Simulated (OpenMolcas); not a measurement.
**Si2H4F2: single-point calculation**

Si2H4F2, SMILES F[SiH2][SiH2]F, computed with NEVPT2/6-31G* (OpenMolcas 26.06).

A bond length was changed on purpose from its optimised value.

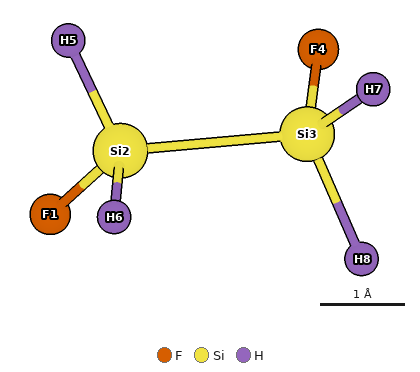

**Figure 1.** The structure (ball-and-stick view, seen at a tilt; atoms are numbered from 1 in the order of the input). Bond lengths as drawn: F–Si 1.60 Å, H–Si 1.49 to 1.71 Å and Si–Si 2.35 Å.

Input:
```
* F2H4Si2 NEVPT2

&GATEWAY
  BasLib=$CurrDir
  Coord=input.xyz
  Basis=6-31Gs
  Group=NoSym

&SEWARD

&RASSCF
  FileOrb=$CurrDir/step2.RasOrb
  Spin=1
  Nactel=4 0 0
  Inactive=23
  Ras2=5
  OrbListing=Nothing

&CASPT2
  PC-NEVPT2
  Frozen=12
```

File input.xyz:
```
8

F     -1.809470     1.330620    -0.409878
Si    -0.232470     1.252920    -0.122978
Si     0.483930    -0.984780    -0.091278
F      0.406330    -1.617180    -1.564178
H      0.465430     2.039020    -1.172378
H      0.025530     1.868520     1.206222
H      1.900130    -1.039180     0.360022
H     -0.477100    -1.941900     0.946800
```

Run on 1 thread of Intel Xeon (Granite Rapids), 64 GiB of memory available, shared host.

Command:
```bash
export MOLCAS_MEM=1860
pymolcas step6.inp > step6.log
```

What the program printed:
```
--- Start Module: gateway ---

                                              &GATEWAY

                       available to each process: 1.9 GB of memory, 1 thread

 Basis Set     1 Label: F.6-31GS
 Basis set is read from library:.
 basistype.tbl is not found

 Basis Set     2 Label: SI.6-31GS
 Basis set is read from library:.
 basistype.tbl is not found

 Basis Set     3 Label: F.6-31GS
 Basis set is read from library:.
 basistype.tbl is not found

 Basis Set     4 Label: H.6-31GS
 Basis set is read from library:.
 basistype.tbl is not found

++    Symmetry information:
      ---------------------

                    Character Table for C1

                             E
                    a        1  x, y, xy, Rz, z, xz, Ry, yz, Rx, I
--

++    Basis set information:
      ----------------------

      Basis set label: F.6-31GS.........

      Electronic valence basis set:
      ------------------
      Associated Effective Charge   9.000000 au
      Associated Actual Charge      9.000000 au
      Nuclear Model: Point charge

      Shell  nPrim  nBasis  Cartesian Spherical Contaminant
         s      10       3        X
         p       4       2        X
         d       1       1                 X

      Basis set label: SI.6-31GS.........

      Electronic valence basis set:
      ------------------
      Associated Effective Charge  14.000000 au
      Associated Actual Charge     14.000000 au
      Nuclear Model: Point charge

      Shell  nPrim  nBasis  Cartesian Spherical Contaminant
         s      16       4        X
         p      10       3        X
         d       1       1                 X

      Basis set label: F.6-31GS.........

      Electronic valence basis set:
      ------------------
      Associated Effective Charge   9.000000 au
      Associated Actual Charge      9.000000 au
      Nuclear Model: Point charge

      Shell  nPrim  nBasis  Cartesian Spherical Contaminant
         s      10       3        X
         p       4       2        X
         d       1       1                 X

      Basis set label: H.6-31GS.........

      Electronic valence basis set:
      ------------------
      Associated Effective Charge   1.000000 au
      Associated Actual Charge      1.000000 au
      Nuclear Model: Point charge

      Shell  nPrim  nBasis  Cartesian Spherical Contaminant
         s       4       2        X
--

++    Molecular structure info:
      -------------------------

                    ************************************************
                    **** Cartesian Coordinates / bohr, angstrom ****
                    ************************************************

     Center  Label                x              y              z                     x              y              z
        1      F1              -3.419403       2.514507      -0.774557             -1.809470       1.330620      -0.409878
        2      SI2             -0.439305       2.367676      -0.232395             -0.232470       1.252920      -0.122978
        3      SI3              0.914495      -1.860964      -0.172490              0.483930      -0.984780      -0.091278
        4      F4               0.767852      -3.056027      -2.955868              0.406330      -1.617180      -1.564178
        5      H5               0.879535       3.853189      -2.215473              0.465430       2.039020      -1.172378
        6      H6               0.048245       3.530991       2.279429              0.025530       1.868520       1.206222
        7      H7               3.590725      -1.963766       0.680343              1.900130      -1.039180       0.360022
        8      H8              -0.901588      -3.669659       1.789193             -0.477100      -1.941900       0.946800

                    ***************************************
                    *    InterNuclear Distances / bohr    *
                    ***************************************

               1 F1            2 SI2           3 SI3           4 F4            5 H5            6 H6
    1 F1       0.000000
    2 SI2      3.032571        0.000000
    3 SI3      6.187884        4.440468        0.000000
    4 F4       7.302197        6.187979        3.032634        0.000000
    5 H5       4.727492        2.806900        6.068489        6.949671        0.000000
    6 H6       4.731242        2.810741        5.986275        8.444820        4.582467        0.000000
    7 H7       8.444736        5.986286        2.810712        4.731139        7.040829        6.730423
    8 H8       7.152351        6.383567        3.227652        5.067463        8.706492        7.279552

               7 H7            8 H8
    7 H7       0.000000
    8 H8       4.931582        0.000000

                    *******************************************
                    *    InterNuclear Distances / angstrom    *
                    *******************************************

               1 F1            2 SI2           3 SI3           4 F4            5 H5            6 H6
    1 F1       0.000000
    2 SI2      1.604767        0.000000
    3 SI3      3.274487        2.349795        0.000000
    4 F4       3.864156        3.274538        1.604801        0.000000
    5 H5       2.501681        1.485348        3.211306        3.677608        0.000000
    6 H6       2.503665        1.487380        3.167800        4.468806        2.424937        0.000000
    7 H7       4.468762        3.167806        1.487365        2.503611        3.725846        3.561587
    8 H8       3.784861        3.378038        1.708000        2.681586        4.607277        3.852173

               7 H7            8 H8
    7 H7       0.000000
    8 H8       2.609681        0.000000

                    **************************************
                    *    Valence Bond Angles / degree    *
                    **************************************
                          Atom centers                 Phi
                      5 H5       2 SI2      6 H6       109.32
--

            Nuclear Potential Energy            220.65098929 au

--- Stop Module: gateway /rc=_RC_ALL_IS_WELL_ ---

--- Start Module: seward ---

                                              &SEWARD

                       available to each process: 1.9 GB of memory, 1 thread

               SEWARD will generate:
                  Multipole Moment integrals up to order  2
                  Kinetic Energy integrals
                  Nuclear Attraction integrals (point charge)
                  One-Electron Hamiltonian integrals
                  Velocity integrals
                  Orbital angular momentum around ( -0.3412   0.0577  -0.8129 )
                  Velocity quadrupole around ( -0.3412   0.0577  -0.8129 )
                  Two-Electron Repulsion integrals

                   Integrals are discarded if absolute value <: 1.00E-14
                   Integral cutoff threshold is set to       <: 1.00E-16

            Nuclear Potential Energy            220.65098929 au

      Basis set specifications :
      Symmetry species         a
      Basis functions           72

--- Stop Module: seward /rc=_RC_ALL_IS_WELL_ ---
--- Module seward spent 1 second ---

--- Start Module: rasscf ---

                                              &RASSCF

                       available to each process: 1.9 GB of memory, 1 thread

      Header of the ONEINT file:
      --------------------------

      OrdInt status: non-squared

      Cartesian coordinates in angstrom:
      -----------------------------------------------------
      No.  Label        X            Y            Z
      -----------------------------------------------------
       1   F1        -1.80947000   1.33062000  -0.40987800
       2   SI2       -0.23247000   1.25292000  -0.12297800
       3   SI3        0.48393000  -0.98478000  -0.09127800
       4   F4         0.40633000  -1.61718000  -1.56417800
       5   H5         0.46543000   2.03902000  -1.17237800
       6   H6         0.02553000   1.86852000   1.20622200
       7   H7         1.90013000  -1.03918000   0.36002200
       8   H8        -0.47710000  -1.94190000   0.94680000
      -----------------------------------------------------
      Nuclear repulsion energy =  220.65098929

++    Wave function specifications:
      -----------------------------

      Number of closed shell electrons          46
      Number of electrons in active shells       4
      Max number of holes in RAS1 space          0
      Max nr of electrons in RAS3 space          0
      Number of inactive orbitals               23
      Number of active orbitals                  5
      Number of secondary orbitals              44
      Spin quantum number                      0.0
      State symmetry                             1
--

++    Orbital specifications:
      -----------------------

      Symmetry species                           1
                                                 a
      Frozen orbitals                            0
      Inactive orbitals                         23
      Active orbitals                            5
      RAS1 orbitals                              0
      RAS2 orbitals                              5
      RAS3 orbitals                              0
      Secondary orbitals                        44
      Deleted orbitals                           0
      Number of basis functions                 72
--

++    CI expansion specifications:
      ----------------------------

      Number of CSFs                            50
      Number of spin combinations               55
      Number of determinants                   100
      Number of root(s) required                 1
      Root chosen for geometry opt.              1
      CI root used                               1

      highest root included in the CI            1
      max. size of the explicit Hamiltonian     50
--

++    Optimization specifications:
      ----------------------------

      RASSCF algorithm: Conventional
      Maximum number of macro iterations       200
      Maximum number of SX iterations          100
      Threshold for RASSCF energy            1.000E-08
      Threshold for max MO rotation          1.000E-01
      Threshold for max BLB element          1.000E-04
      Level shift parameter                  5.000E-01
      Make Quasi-Newton update
--

      The MO-coefficients are taken from the file:
      step2.RasOrb
      Title: RASSCF average (pseudo-natural) orbitals

      Total molecular charge    0.00

      ************************************************************************************************************************
      *                                            Wave function control section                                             *
      ************************************************************************************************************************

                                         RASSCF iterations: Energy and convergence statistics
                                         ----------------------------------------------------

          iter iter root      energy       change     param      element    value   shift minimum  type update hh:mm:ss
 Nr of preliminary CI iterations:   1
        1   1    5    1  -779.15896779    0.00E+00  -6.18E-05   25  47 1  9.38E-06   0.00   0.00    SX    NO    0:00:00
        2   1    4    1  -779.15896779   -1.62E-09   5.15E-05   25  47 1  3.19E-06   0.00   0.00    SX    NO    0:00:00
        3   1    4    1  -779.15896779   -6.05E-10  -4.16E-05   25  47 1  1.79E-06   0.00   0.00    SX    NO    0:00:00
        4   1    3    1  -779.15896779   -3.05E-10  -3.35E-05   25  47 1  1.26E-06   0.00   0.00    SX    NO    0:00:00
      Convergence after  4 iterations
        5   1    3    1  -779.15896779   -1.78E-10  -3.35E-05   25  47 1  9.84E-07   0.00   0.00    SX    NO    0:00:00

      ************************************************************************************************************************
                                                      Wave function printout:
                       occupation of active orbitals, and spin coupling of open shells (u,d: Spin up or down)
      ************************************************************************************************************************

      Note: transformation to natural orbitals
      has been made, which may change the order of the CSFs.

      printout of CI-coefficients larger than  0.05 for root  1
      energy=    -779.158968
      conf/sym  11111     Coeff  Weight
             1  22000  -0.98541 0.97103
            13  20002   0.06702 0.00449
            22  02020   0.11782 0.01388

      Natural orbitals and occupation numbers for root  1
      sym 1:   1.965263   1.976416   0.007662   0.035722   0.014937

      ************************************************************************************************************************
      *                                                    Final results                                                     *
      ************************************************************************************************************************

++    Final optimization conditions:
      ------------------------------

      Average CI energy                            -779.15896779
      RASSCF energy for state  1                   -779.15896779
      Super-CI energy                                -0.00000000
      RASSCF energy change                           -0.00000000
      Max change in MO coefficients               2.181E-05
      Max non-diagonal density matrix element    -3.348E-05
      Maximum BLB matrix element                  9.839E-07
      (orbital pair  25,  47 in symmetry   1)
      Norm of electronic gradient            3.126E-06
--

      Final state energy(ies):
      ------------------------

::    RASSCF root number  1 Total energy:   -779.15896779
      Von Neumann Entropy (Root   1) =  0.22899

      Mulliken population analysis for root number:  1
      -----------------------------------------------

++    Molecular charges:
      ------------------

      Mulliken charges per centre
      ---------------------------

                F1      SI2     SI3     F4      H5      H6      H7      H8
      Total    9.5404 13.1279 13.1569  9.5378  1.1534  1.1647  1.1627  1.1563

      N-E     -0.5404  0.8721  0.8431 -0.5378 -0.1534 -0.1647 -0.1627 -0.1563

      Total electronic charge=   50.000000

      Total            charge=   -0.000000
--

      Expectation values of various properties for root number:  1
      -----------------------------------------------------------

++    Molecular properties:
      ---------------------

      Charge (e):
                      =   -0.0000
      Dipole Moment (debye):
      Origin of the operator (angstrom)=   -0.1806    0.0305   -0.4302
                   X=  1.5738E+00               Y=  6.8566E-01               Z=  1.3492E+00           Total=  2.1834E+00
      Quadrupole Moment (debye*angstrom):
      Origin of the operator (angstrom)=   -0.1806    0.0305   -0.4302
                  XX= -4.0650E+01              XY=  2.2787E+00              XZ=  8.1862E-01              YY= -4.0798E+01
                  YZ= -1.4897E+00              ZZ= -3.9497E+01
      In traceless form (debye*angstrom)
                  XX= -5.0329E-01              XY=  3.4181E+00              XZ=  1.2279E+00              YY= -7.2415E-01
                  YZ= -2.2345E+00              ZZ=  1.2274E+00
--

      Average orbitals are written to the RASORB file
      Natural orbitals for root   1 are written to the RASORB.1 file
      Spin density orbitals for root   1 are written to the SPDORB.1 file

--- Stop Module: rasscf /rc=_RC_ALL_IS_WELL_ ---
--- Module rasscf spent 1 second ---

--- Start Module: caspt2 ---

                                              &CASPT2

                       available to each process: 1.9 GB of memory, 1 thread

 ###############################################################################
 ###    WARNING: User changed nr of frozen orbitals.                         ###
 ###############################################################################

++    Wave function specifications:
      -----------------------------

      Number of closed shell electrons          22
      Number of electrons in active shells       4
      Max number of holes in RAS1 space          0
      Max number of electrons in RAS3 space      0
      Number of inactive orbitals               11
      Number of active orbitals                  5
      Number of secondary orbitals              44
      Spin quantum number                      0.0
      State symmetry                             1
      Number of CSFs                            50
      Number of CASSCF root(s) available         1
      NEVPT2 state passed to geometry opt.       1
      A file JOBMIX will be created
      This is a CASSCF or RASSCF reference function
--

++    Orbital specifications:
      -----------------------

      Symmetry species                           1
                                                 a
      Frozen orbitals                           12
      Inactive orbitals                         11
      Active orbitals                            5
      Secondary orbitals                        44
      Deleted orbitals                           0
      Number of basis functions                 72
--

++    NEVPT2 specifications:
      ----------------------

      Type of calculation                        SS-NEVPT2
      Internal contraction for energies          partially and strongly contracted
                                                 (PC-NEVPT2 and SC-NEVPT2)
      Denominator threshold for SC-NEVPT2        1.00E-09
      Fock operator                              state-specific
      0th-order Hamiltonian                      DYALL
      IPEA shift                                 0.00
      Real shift                                 0.00
      Imaginary shift                            0.00
      The input orbitals will be transformed to quasi-canonical
--

--------------------------------------------------------------------------------
 Estimated memory requirements:
  POLY3 :                   252780
  RHS:                      366115
  SIGMA :                   467800
  PRPCTL:                        0
 Available workspace:    232485690

++ NEVPT2 computation for group   1

********************************************************************************
 Multi-State initialization phase begins for group   1
--------------------------------------------------------------------------------
********************************************************************************
 Compute H0 matrices for state    1
--------------------------------------------------------------------------------
--------------------------------------------------------------------------------
 H0 matrices have been computed.

********************************************************************************
  NEVPT2 EQUATION SOLUTION
--------------------------------------------------------------------------------

  Total nr of NEVPT2 parameters:
   Before reduction:      307395
   After  reduction:      302621

 Variance of |WF0>:       1.9909586304
-----------------------------------------------------------------------------------------------------------------------------

  FINAL PC-NEVPT2 RESULT:

      Reference energy:        -779.1589677885
      E2 (Non-variational):      -0.4651699364
      E2 (Variational):          -0.4651699364
      Total energy:            -779.6241377249
      Residual norm:              0.0000000000
      Reference weight:           0.88804

      Contributions to the PC-NEVPT2 correlation energy
      Active & Virtual Only:         -0.0114566519
      One Inactive Excited:          -0.0302134722
      Two Inactive Excited:          -0.4234998122

  FINAL SC-NEVPT2 RESULT:

      Reference energy:        -779.1589677885
      E2 (Non-variational):      -0.4649272465
      E2 (Variational):          -0.4649272465
      Total energy:            -779.6238950350
      Residual norm:              0.0000000000
      Reference weight:           0.88836

      Contributions to the SC-NEVPT2 correlation energy
      Active & Virtual only:         -0.0113512217
      One Inactive Excited:          -0.0301126115
      Two Inactive Excited:          -0.4234634134

++ Denominators, etc.
--------------------------------------------------------------------------------------------------------------
 Report on small energy denominators, large coefficients, and large energy contributions.
CASE  SYMM ACTIVE-MIX  NON-ACTIVE INDICES          DENOMINATOR     RHS VALUE       COEFFICIENT     CONTRIBUTION
--

   (Skipping property calculation,
    use PROP keyword to activate)
--

  Total PC-NEVPT2 energies:
::    PC-NEVPT2 Root  1     Total energy:   -779.62413772

  A NEW JOBIPH FILE NAMED 'JOBMIX' IS PREPARED.
********************************************************************************
--- Stop Module: caspt2 /rc=_RC_ALL_IS_WELL_ ---

.##################.
.# Happy landing! #.
.##################.

    Timing: Wall=2.71 User=2.14 System=0.56
```

Summary:

- outcome: converged
- total energy: −779.624138 hartree
- basis functions: 72
- wall time: 2.9 s
- peak memory: 0.42 GiB
